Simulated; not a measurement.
# Structural relaxation of random alloy of the diamond Si-Ge line, x = 0.25 (64 atoms), part 2 of 3

How does random alloy of the diamond Si-Ge line, x = 0.25 (64 atoms) relax, and what do bonds, charges and levels look like afterwards?

Kohn-Sham DFT, PBE, PAW (set soft_2), plane waves.

The cell: 48 Si and 16 Ge. The host structure and its lattice constant were typed by rule, without a check against the phase diagram. Only the Γ point is sampled in the main run, in a cell whose shortest periodic width is 11 Å.

So far. Step 3 (Cell and atoms relaxed): The relaxation changed the energy by -13.4 meV/atom, and atoms moved by 0.049 Å r.m.s., 0.089 Å at most.

### Step 4. Local order after relaxation

Bonds before and after, by the cutoffs listed below:

| pair | bonds before | bonds after | mean before (Å) | mean after (Å) | spread before (Å) | spread after (Å) |
| --- | --- | --- | --- | --- | --- | --- |
| Si-Si | 71 | 71 | 2.401 | 2.382 | 0.029 | 0.008 |
| Si-Ge | 50 | 50 | 2.398 | 2.421 | 0.024 | 0.010 |
| Ge-Ge | 7 | 7 | 2.405 | 2.465 | 0.017 | 0.005 |

Density 3.05 g/cm³, 21.33 Å³ an atom.

g(r), total and by pair (bins of 0.2 Å):

| r (Å) | total | Si-Si | Si-Ge | Ge-Ge |
| --- | --- | --- | --- | --- |
| 2.30 | 3.34 | 5.95 | 0.00 | 0.00 |
| 2.50 | 2.56 | 0.00 | 6.00 | 4.85 |
| 2.70 | 0.00 | 0.00 | 0.00 | 0.00 |
| 2.90 | 0.00 | 0.00 | 0.00 | 0.00 |
| 3.10 | 0.00 | 0.00 | 0.00 | 0.00 |
| 3.30 | 0.00 | 0.00 | 0.00 | 0.00 |
| 3.50 | 0.00 | 0.00 | 0.00 | 0.00 |
| 3.70 | 0.00 | 0.00 | 0.00 | 0.00 |
| 3.90 | 6.54 | 6.57 | 6.48 | 6.58 |
| 4.10 | 0.08 | 0.06 | 0.13 | 0.00 |
| 4.30 | 0.00 | 0.00 | 0.00 | 0.00 |
| 4.50 | 2.46 | 2.40 | 2.61 | 2.04 |
| 4.70 | 2.36 | 2.33 | 2.47 | 1.99 |
| 4.90 | 0.00 | 0.00 | 0.00 | 0.00 |
| 5.10 | 0.00 | 0.00 | 0.00 | 0.00 |
| 5.30 | 0.00 | 0.00 | 0.00 | 0.00 |
| 5.50 | 1.61 | 1.52 | 1.89 | 0.83 |
| 5.70 | 0.04 | 0.04 | 0.04 | 0.00 |
| 5.90 | 0.22 | 0.28 | 0.12 | 0.24 |
| 6.10 | 2.57 | 2.57 | 2.51 | 3.00 |
| 6.30 | 0.00 | 0.00 | 0.00 | 0.00 |
| 6.50 | 0.00 | 0.00 | 0.00 | 0.00 |
| 6.70 | 2.57 | 2.40 | 2.83 | 2.50 |
| 6.90 | 1.85 | 1.97 | 1.72 | 1.54 |
| 7.10 | 1.14 | 1.05 | 1.20 | 1.49 |
| 7.30 | 1.48 | 1.52 | 1.53 | 0.81 |
| 7.50 | 0.00 | 0.00 | 0.00 | 0.00 |
| 7.70 | 0.19 | 0.13 | 0.30 | 0.07 |

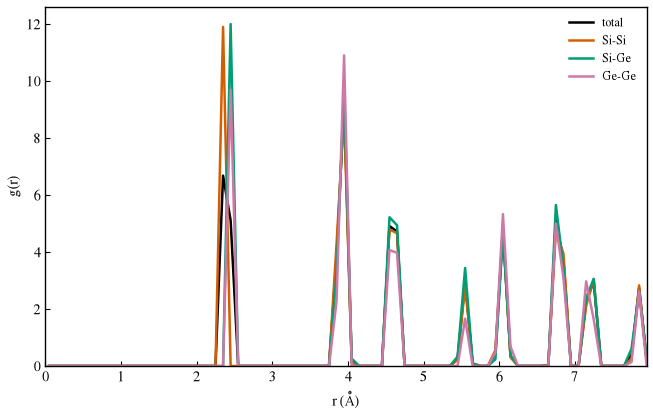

Pair distribution functions.

Bonds by pair of elements; cutoffs follow the first minimum of g(r), held within bounds set by covalent radii, and pairs that aren't listed don't count as bonded:

| pair A-B | cutoff (Å) | bonds | mean length (Å) | spread (Å) | shortest (Å) | B about A | A about B |
| --- | --- | --- | --- | --- | --- | --- | --- |
| Si-Si | 2.77 | 71 | 2.38 | 0.008 | 2.36 | 2.96 | 2.96 |
| Si-Ge | 2.83 | 50 | 2.42 | 0.01 | 2.40 | 1.04 | 3.12 |
| Ge-Ge | 2.88 | 7 | 2.46 | 0.005 | 2.46 | 0.875 | 0.875 |

How many atoms have how many bonded neighbours:

| element | mean | 4 |
| --- | --- | --- |
| Ge | 4 | 16 |
| Si | 4 | 48 |

Bond angles, per cent of each kind in bins of 5°:

| angle (°) | Si-Si-Si | Ge-Si-Si | Si-Ge-Si | Ge-Ge-Si | Ge-Si-Ge |
| --- | --- | --- | --- | --- | --- |
| 105–110 | 53.5 | 87.5 | 61.0 | 93.8 | 100.0 |
| 110–115 | 46.5 | 12.5 | 39.0 | 6.2 | 0.0 |

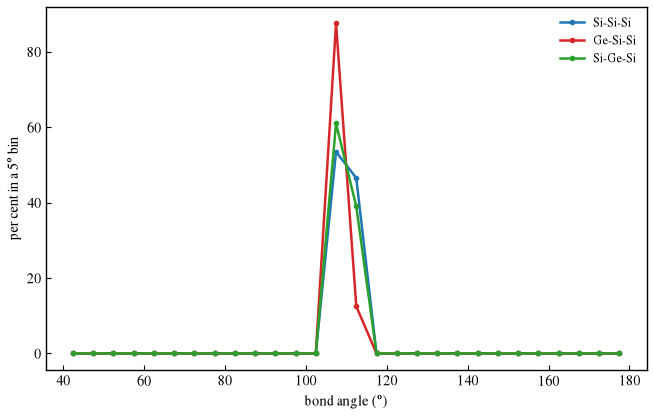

Distributions of the most common bond angles.

Bond angles (no mean is given where the spread exceeds 20°):

| angle | count | mean (°) | spread (°) |
| --- | --- | --- | --- |
| Si-Si-Si | 157 | 110 | 0.8 |
| Ge-Si-Si | 112 | 109 | 0.8 |
| Si-Ge-Si | 59 | 110 | 0.9 |
| Ge-Ge-Si | 32 | 109 | 0.7 |
| Ge-Si-Ge | 19 | 108 | 0.6 |

Rings of the network by King's shortest-path rule, up to 12 atoms, one path for each pair of neighbours; H, halogens, alkali and alkaline-earth atoms are left out, and the last column divides by all other atoms, bonded or not:

| ring size (atoms) | rings | per network atom |
| --- | --- | --- |
| 6 | 127 | 1.98 |

By these cutoffs all Ge atoms have 4 and all Si atoms have 4 bonded neighbours. The Si-Si-Si angle averages 110° with a spread of 0.8°. All rings counted have 6 atoms.

### Step 5. Single point at the relaxed geometry

One more single point at the end of the walk gives the fuller output and checks the residual forces.

File input.yaml:

```yaml
crystal:
  lattice:
    - [11.09434, 0.00086, -0.00043]
    - [0.00086, 11.0912, 0.0014]
    - [-0.00043, 0.0014, 11.09179]
  atoms:
    - { symbol: Si, position: [0.99998, 0.00321, 0.00021] }
    - { symbol: Si, position: [0.12383, 0.12855, 0.12266] }
    - { symbol: Si, position: [0.00154, 0.25306, 0.24861] }
    - { symbol: Si, position: [0.12386, 0.37457, 0.37569] }
    [... 54 atom lines left out ...]
    - { symbol: Si, position: [0.50089, 0.75002, 0.7494] }
    - { symbol: Si, position: [0.62416, 0.87492, 0.8744] }
    - { symbol: Si, position: [0.74791, 0.50313, 0.74658] }
    - { symbol: Ge, position: [0.87387, 0.62481, 0.87533] }
    - { symbol: Si, position: [0.74962, 0.74957, 0.49986] }
    - { symbol: Si, position: [0.8718, 0.87209, 0.62664] }
kpoints:
  mp_grid: { grid: [1, 1, 1] }
hamiltonian:
  xc: pbe
scf:
  occupations: { method: fermi_dirac, width: 0.025 }
output:
  forces: true
  stress: true
  populations: true
  dos:
    method: { smearing: { sigma: 0.08 } }
    de: 0.05
    projected: { site_lists: { Ge: [Ge], Si: [Si] } }
  eigenvalues: true
  write_density: true
  write_potential: true
  volumetric_format: npy
```

The run is started by

```console
$ dft run input.yaml --threads 4 --pin off --max-ram 8192MiB --backend cpu --events-out ev --progress --plain --runs-dir out
```

Numbers of over 12 decimals in the logs are rounded to 6 here.

The log of the run:

```text
[...]
Crystal: 64 atoms, lattice volume = 1364.840 Å³
Basis set: ecut = 420 eV, 26745 PW (Γ), exchange–correlation on 150×150×150 points (8 copies of the dense FFT grid, shifted against one another)
Bands: 272, of which v1, the nominal top of the filled ones, is band 208 counted from 1 (207 counted from 0)
Symmetry: 1 space group operations
[...]
k-points: 1
[...]
SCF iter   1: F=—  HF=-99230.763086 eV  |F-HF|=—  |Δ(HF+E_count)|=         —  Δρ=1.84e-3  dr2=7.23e-2  ethr=1.77e-3  ⟨swp⟩=7.0  Hψ=1183  notcnv=0  defer=18
[...]
SCF iter   8: F=-99230.744018 eV  HF=-99230.744018 eV  |F-HF|=2.47e-9  |Δ(HF+E_count)|=   1.07e-8  Δρ=1.20e-6  dr2=1.61e-8  ethr=2.40e-11  ⟨swp⟩=21.0  Hψ=2564  notcnv=0
SCF 1 converged in 8 iterations: F = -99230.744018 eV  dr2 = 1.61e-8
[...]
SCF converged after 8 iterations
Free energy (F): -99230.744018 eV
[...]
Internal energy: -99230.744011 eV  (E = F + TS)
E sigma→0 (E₀):  -99230.744015 eV
Entropy (-TS):   -0.000007 eV (-0.000 meV/atom)
Fermi energy:    6.911948 eV
[...]
--- Forces (eV/Å), atoms counted from 1 ---
  atom   1  Si    -0.00639811     0.00929592     0.00017527
  atom   2  Si     0.00047292    -0.00214953    -0.00035377
  atom   3  Si    -0.00086527    -0.00427723    -0.00370785
  atom   4  Si    -0.00250601     0.00385996     0.00033085
  atom   5  Ge    -0.00001181     0.00861930    -0.00646897
  atom   6  Si     0.00199947    -0.00325041    -0.00162040
  atom   7  Si    -0.00506147     0.00014985    -0.00185181
  atom   8  Si     0.00245641    -0.00889012    -0.00052299
  atom   9  Ge    -0.00233938     0.00279764    -0.00569861
  atom  10  Ge     0.00306269     0.00100576     0.00104650
  atom  11  Si    -0.00125550    -0.00319547     0.00557514
  atom  12  Si     0.00242797     0.00102811     0.00280725
  atom  13  Ge    -0.00179806    -0.00700699    -0.00178706
  atom  14  Si    -0.00534047     0.00075228     0.00408407
[...]
atom  63  Si     0.00617912    -0.00211851     0.00022772
  atom  64  Si    -0.00198778     0.00282216     0.00270536
  max |Σ_I F_I| component: 1.68e-6 eV/Å
--- Stress (GPa, compression-positive) ---
       -0.019519      -0.004193       0.003413
       -0.004193      -0.001237      -0.006510
        0.003413      -0.006510      -0.004290
  P = ⅓ Tr σ = -0.0083 GPa (-0.083 kbar)
--- Band table (eV) ---
[...]
--- Löwdin populations: 64 sites ---
  site symbol       q [e]
     0     Si      3.9285
     1     Si      3.9463
     2     Si      3.9433
[...]
63     Si      3.9499
  spilling = 0.004905 (of n_electrons = 416.000000)
```

Wall time 18 s (4 threads of Arm Neoverse V1, shared host); peak memory 1.4 GiB; 68 s of CPU time.

Read from the output:

```yaml
free_energy: -99230.7440 eV
free_energy_per_atom: -1550.4804 eV/atom
scf_cycles: 8
pressure: -0.008349 GPa
r_m_s_force_component: 0.00405 eV/Å
longest_force: 0.01198 eV/Å
fermi_energy: 6.912 eV
spacing_of_highest_filled_and_lowest_empty_level: 0.6466 eV
spilling_of_the_projection: 0.004905
```

Löwdin charges by element (they lack the spilled electrons, 0.032 e an atom on average):

| element | coordination | atoms | mean charge (e) | spread | least | most |
| --- | --- | --- | --- | --- | --- | --- |
| Ge | all | 16 | -0.0343 | 0.017 | -0.0537 | -0.0098 |
| Si | all | 48 | 0.054 | 0.017 | 0.0304 | 0.0945 |

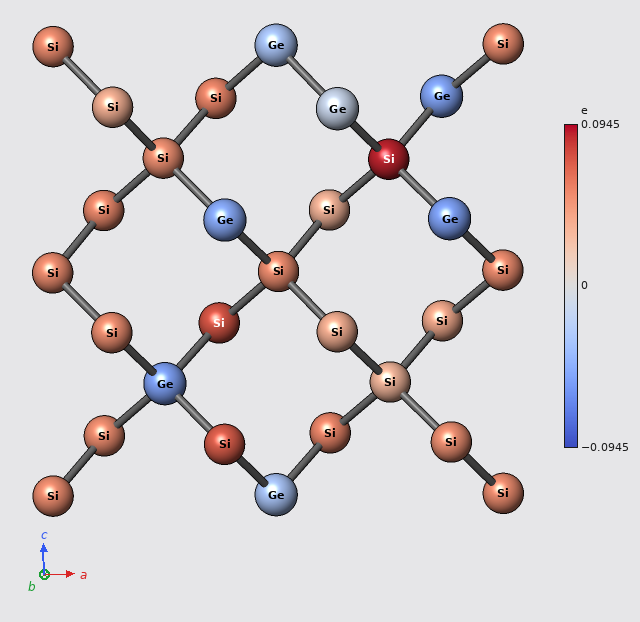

Atoms coloured by Löwdin charge. Drawn is a slice 5 Å thick, seen along the normal of the ac plane.

Charge against the make-up of the first shell:

| Si neighbours of Ge | atoms | mean charge (e) |
| --- | --- | --- |
| 2 | 5 | -0.012 |
| 3 | 4 | -0.031 |
| 4 | 7 | -0.052 |

Density of states as counts of states in windows of 1 eV (from the Fermi level), total and the larger projections:

| from (eV) | to (eV) | total | Si p | Ge p | Si s | Ge s |
| --- | --- | --- | --- | --- | --- | --- |
| -10 | -9 | 0.8 | 0.1 | 0.1 | 0.6 | 0.1 |
| -9 | -8 | 34.7 | 9.9 | 3.0 | 15.9 | 5.7 |
| -8 | -7 | 9.3 | 4.6 | 1.5 | 2.7 | 0.4 |
| -7 | -6 | 11.8 | 4.9 | 1.2 | 3.7 | 2.0 |
| -6 | -5 | 12.2 | 4.8 | 1.8 | 5.1 | 0.5 |
| -5 | -4 | 45.9 | 31.8 | 7.7 | 4.6 | 1.4 |
| -4 | -3 | 26.1 | 16.9 | 7.7 | 1.1 | 0.2 |
| -3 | -2 | 24.0 | 18.6 | 5.1 | 0.0 | 0.0 |
| -2 | -1 | 40.0 | 28.2 | 11.4 | 0.0 | 0.0 |
| -1 | 0 | 6.0 | 4.0 | 1.8 | 0.0 | 0.0 |
| 0 | 1 | 31.9 | 13.4 | 3.7 | 8.5 | 3.2 |
| 1 | 2 | 17.4 | 8.1 | 2.1 | 3.7 | 1.5 |
| 2 | 3 | 29.3 | 13.2 | 4.4 | 4.2 | 0.9 |
| 3 | 4 | 30.2 | 14.3 | 4.4 | 0.5 | 0.2 |

Between -25 and -10 eV lie 205 more states.

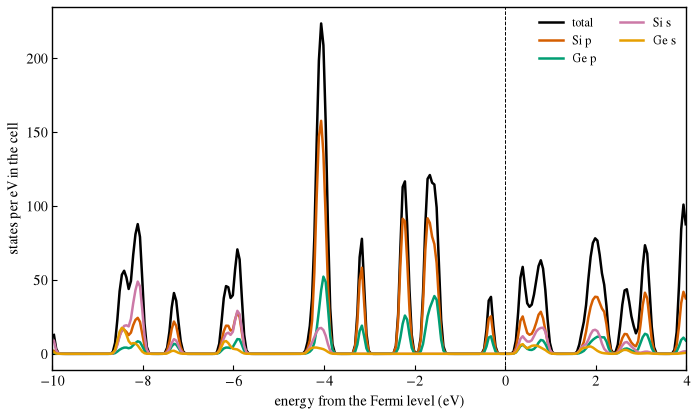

Total and projected density of states, with the broadening of the input.

The levels nearest the highest filled one (over half full), pooled over k-points and spins:

| level less the highest filled one (eV) | occupation |
| --- | --- |
| -1.18 | 2 |
| -1.17 | 2 |
| -1.14 | 2 |
| -0.0063 | 2 |
| -0.0044 | 2 |
| 0 | 2 |
| 0.647 | 0 |
| 0.675 | 0 |
| 0.713 | 0 |
| 0.720 | 0 |
| 0.743 | 0 |
| 0.834 | 0 |

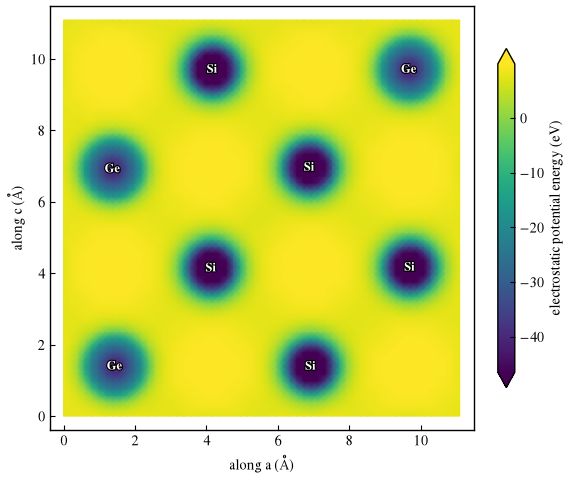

Electrostatic potential energy in the ac plane at fractional y = 0.000, with atoms of Si and Ge within 0.2 Å of it. With pseudopotentials it is smooth inside the atoms' cores, unlike the true potential. The map starts off the cell's origin, so that atoms lie inside it.

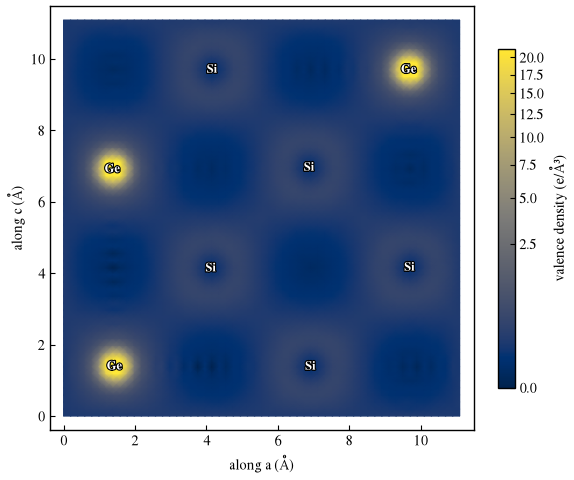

Valence density in the ac plane at fractional y = 0.000, with atoms of Si and Ge within 0.2 Å of it. It is the smooth field of the valence electrons, not physical close to the nuclei. The map starts off the cell's origin, so that atoms lie inside it. The colour scale is stretched toward low values.

Mean Löwdin charges: Ge -0.03, Si +0.05 e (they miss 0.49 % of the electrons, so they add up to more than the cell's charge). Charges this small depend on the projection, at times even in sign. The charge on Ge changes by -0.020 e for each Si neighbour that takes the place of another kind, on average. The largest share in the top eV of filled states is Si p (68 % of the projected weight), and in the lowest eV of empty states Si p (46 % of the projected weight).

Local excerpt of 8 atoms (numbers count through the whole input) about Si20, whose charge lies farthest from its element's mean; x, y, z are measured from there.

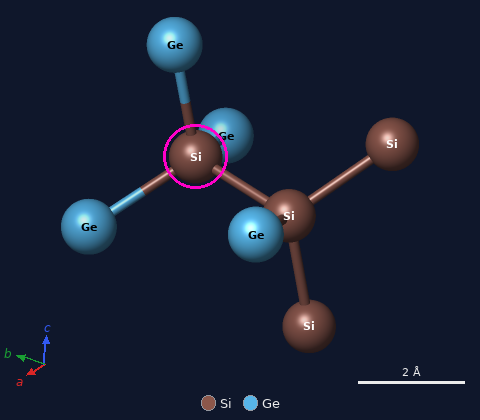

The atoms of the table, within 3.9 Å (arrows a, b, c point along x, y, z); some may hide others; the central atom is ringed.

| atom | x | y | z | distance (Å) | bonds | Löwdin charge (e) |
| --- | --- | --- | --- | --- | --- | --- |
| Si20 | 0.00 | 0.00 | 0.00 | 0.00 | 4 | 0.09 |
| Si19 | -1.37 | -1.38 | -1.36 | 2.37 | 4 | 0.06 |
| Ge9 | -1.40 | 1.38 | 1.41 | 2.42 | 4 | -0.01 |
| Ge31 | 1.42 | -1.36 | 1.41 | 2.42 | 4 | -0.05 |
| Ge5 | 1.40 | 1.43 | -1.38 | 2.43 | 4 | -0.05 |
| Si18 | 0.00 | -2.73 | -2.76 | 3.88 | 4 | 0.05 |
| Si54 | -2.76 | -2.73 | 0.03 | 3.88 | 4 | 0.04 |
| Ge56 | -2.77 | 0.04 | -2.74 | 3.90 | 4 | -0.05 |

The column of bonds counts only the pairs Si-Si within 2.77 Å, Si-Ge within 2.83 Å, Ge-Ge within 2.88 Å; other neighbours, such as metal atoms beside each other in a compound, aren't counted, and periodic images can show an atom twice.

### Step 6. K-mesh 2×2×2

A denser mesh tests the sampling of the Brillouin zone.

Edit input.yaml of step 5 so:

```diff
@@ -8,3 +8,3 @@
 kpoints:
-  mp_grid: { grid: [1, 1, 1] }
+  mp_grid: { grid: [2, 2, 2] }
 hamiltonian:
@@ -22,4 +22 @@
   eigenvalues: true
-  write_density: true
-  write_potential: true
-  volumetric_format: npy
```

The log of the run:

```text
[...]
Crystal: 64 atoms, lattice volume = 1364.840 Å³
Basis set: ecut = 420 eV, 26745 PW (Γ), exchange–correlation on 150×150×150 points (8 copies of the dense FFT grid, shifted against one another)
Bands: 272, of which v1, the nominal top of the filled ones, is band 208 counted from 1 (207 counted from 0)
Symmetry: 1 space group operations
[...]
k-points: 8
[...]
SCF iter   1: F=—  HF=-99237.620748 eV  |F-HF|=—  |Δ(HF+E_count)|=         —  Δρ=1.30e-3  dr2=3.25e-2  ethr=1.77e-3  ⟨swp⟩=6.1  Hψ=9068  notcnv=0  defer=191
[...]
SCF iter   7: F=—  HF=-99237.615054 eV  |F-HF|=—  |Δ(HF+E_count)|=   1.46e-6  Δρ=3.37e-6  dr2=1.59e-7  ethr=3.04e-10  ⟨swp⟩=2.0  Hψ=3404  notcnv=0  defer=363
SCF iter   8: F=-99237.615054 eV  HF=-99237.615054 eV  |F-HF|=1.65e-8  |Δ(HF+E_count)|=   8.44e-9  Δρ=1.09e-6  dr2=1.96e-8  ethr=2.40e-11  ⟨swp⟩=13.5  Hψ=12463  notcnv=0
SCF 1 converged in 8 iterations: F = -99237.615054 eV  dr2 = 1.96e-8
[...]
SCF converged after 8 iterations
Free energy (F): -99237.615054 eV
[...]
Internal energy: -99237.615050 eV  (E = F + TS)
E sigma→0 (E₀):  -99237.615052 eV
Entropy (-TS):   -0.000004 eV (-0.000 meV/atom)
Fermi energy:    6.826933 eV
[...]
Σ components = -99237.615054   (vs F -99237.615054, Δ=0.00e0)
--- Forces (eV/Å), atoms counted from 1 ---
  atom   1  Si    -0.00597532     0.03511185     0.00718035
  atom   2  Si    -0.00068023    -0.00497815    -0.00867818
  atom   3  Si     0.01655913    -0.00038533    -0.02031232
  atom   4  Si    -0.01520581    -0.00216256     0.02820749
[...]
atom  64  Si    -0.02876149     0.00560376     0.01824924
  max |Σ_I F_I| component: 3.18e-6 eV/Å
--- Stress (GPa, compression-positive) ---
       -0.569102      -0.004897       0.001605
       -0.004897      -0.545757      -0.002724
        0.001605      -0.002724      -0.552045
  P = ⅓ Tr σ = -0.5556 GPa (-5.556 kbar)
--- Band table (eV; the first three rows and the last of 8) ---
[...]
--- Löwdin populations: 64 sites ---
  site symbol       q [e]
     0     Si      3.9297
     1     Si      3.9474
     2     Si      3.9476
[...]
63     Si      3.9492
  spilling = 0.004987 (of n_electrons = 416.000000)
```

Wall time 2.5 min (4 threads); peak memory 6.1 GiB.

The program notes that it cut back its work space to fit the memory limit.

Geometry and reference: those of the single point at the relaxed geometry.

Forces differ from those of the single point at the relaxed geometry by 13 meV/Å r.m.s.; the energy by -107 meV/atom, the pressure by -0.55 GPa and the gap by -0.066 eV. It took 2.5 min and 8 cycles; the reference's time can't be set against it, since the two runs asked for unlike analyses.

[end of part 2 of 3]

[Logs are printed without paths, hosts, clocks, repeated set-up lines and the standing remarks that a program may print on its own settings, such as how far it seeks lower states.]

[Hosts, paths, dates, database ids (printed as entryN), source tags and the programs' standing remarks are cut or masked in the printed files.]
